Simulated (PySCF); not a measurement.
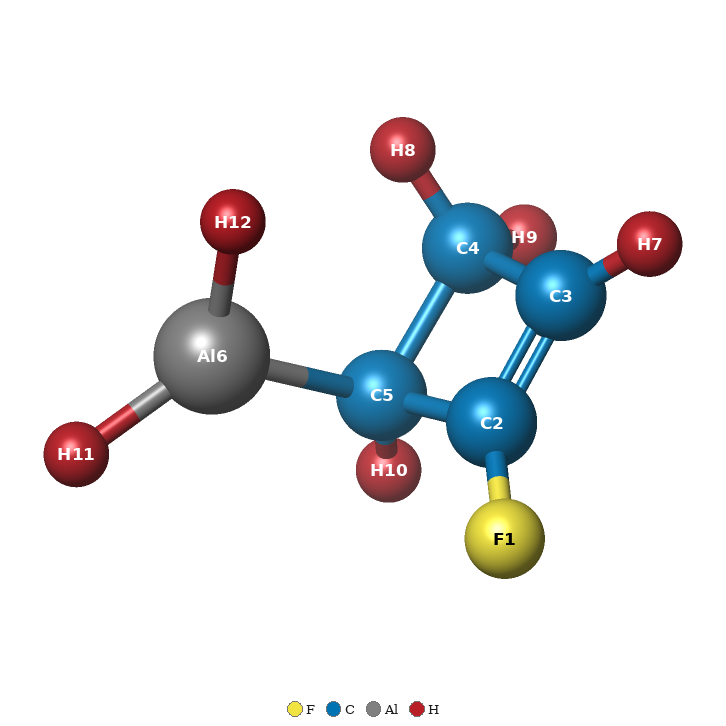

The geometry was computed by an optimisation with GFN2-xTB. No frequency run is at hand to confirm it as a minimum. Method: B3LYP/pcJ-1 indirect spin-spin coupling, non-relativistic, gas phase (PySCF 2.14.0). Isotopes: 27Al, 13C, 19F, 1H.

Give the spin–spin coupling constants of these pairs, with the number of bonds between them: F1/C2, F1/C3, F1/C5, F1/C4, F1/H10, F1/Al6, F1/H7.

```tsv
pair	bonds apart	J (Hz)
F1, C2	1	−411.9
F1, C3	2	−9.6
F1, C5	2	8.6
F1, C4	3	23.5
F1, H10	3	−7.6
F1, Al6	3	−1.5
F1, H7	3	−9.7
```

Density functionals are unreliable for couplings to fluorine, so those rows may be far off.

The geometry is semi-empirical. Around Al such bond lengths and angles can be off by a tenth of an ångström or more and by several degrees, and values that hang on the shape move with them.

Timing: the B3LYP/pcJ-1 indirect spin-spin coupling run behind this (12 atoms in its input) needed 52 s (wall time) on one thread of Arm Neoverse N1, with a peak memory of 0.93 GiB. The host was shared with other jobs, which can slow a run.
